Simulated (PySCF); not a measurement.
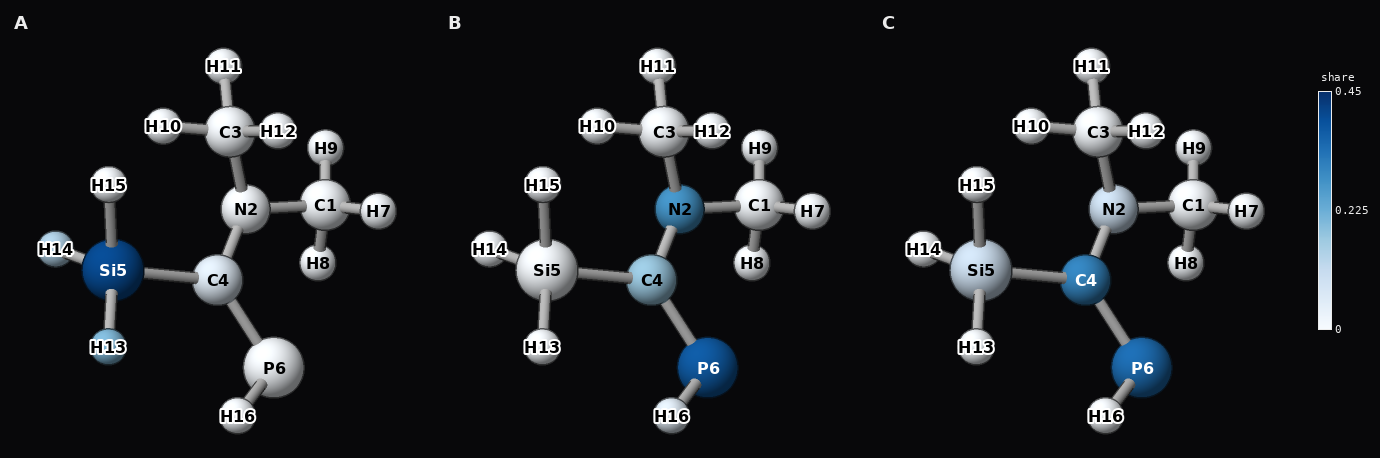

Each panel colours the atoms by their Löwdin share in one orbital (up to four of the largest shares; other atoms are shown as zero). Geometry: a distorted geometry made from a computed GFN2-xTB structure, not a minimum. Level of theory: ωB97X-D/def2-SVPD (PySCF 2.14.0).

The panels show the HOMO, LUMO, LUMO+1, in some order. Which is which?

A: LUMO+1, 1.25 eV; Si5 0.40, H13 0.20, H14 0.14, C4 0.05
B: HOMO, −7.55 eV; P6 0.38, N2 0.28, C4 0.17, H16 0.04
C: LUMO, 0.36 eV; P6 0.34, C4 0.30, N2 0.09, Si5 0.09

The TDDFT wB97X-D/def2-SVPD run behind this (16 atoms in its input) took 73 s of wall time on one thread (processor not recorded).
